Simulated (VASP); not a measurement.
# Bands of 1T-ZrS₂ bilayer along high-symmetry lines, by element

1T-ZrS₂ bilayer; a = 3.598 Å in the plane. Calculated in VASP with the PBEsol functional (a plane-wave cutoff of 340 eV and 12 × 12 × 1 k-points). The size of the dots shows how much of each state lies on each element, as shares of the weight projected on atoms.

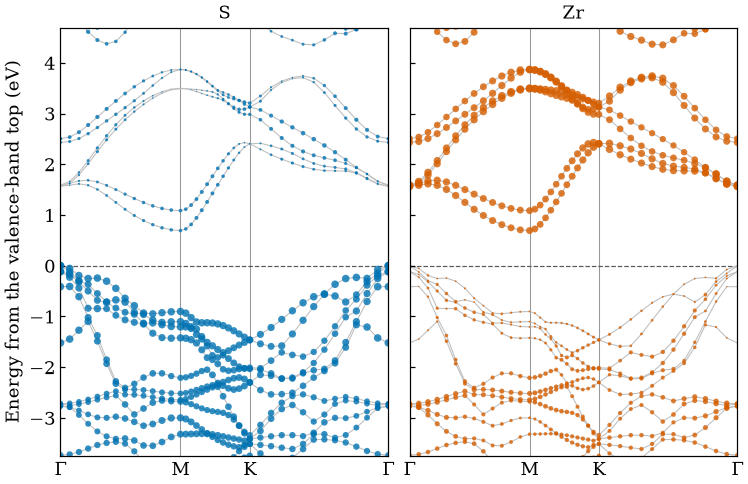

At the valence-band top, at Γ, 98 % of the weight lies on S and 2 % on Zr. At the conduction-band bottom, at M, 80 % of the weight lies on Zr and 20 % on S. On the lines shown, the highest filled state is at Γ, the lowest empty one at M. The gap between them is 0.69 eV and indirect; the smallest vertical gap is 1.57 eV, at Γ. Gaps from PBEsol tend to fall short of measured ones, often by a third or more.

Measured cost: 1.9 min on 2 MPI ranks of AMD EPYC 7R43 (Zen 3), shared host (VASP, SCF, bands and DOS, PBEsol+D3(BJ), ZrS2, 6 atoms, k-mesh 12×12×1, cutoff 340 eV).
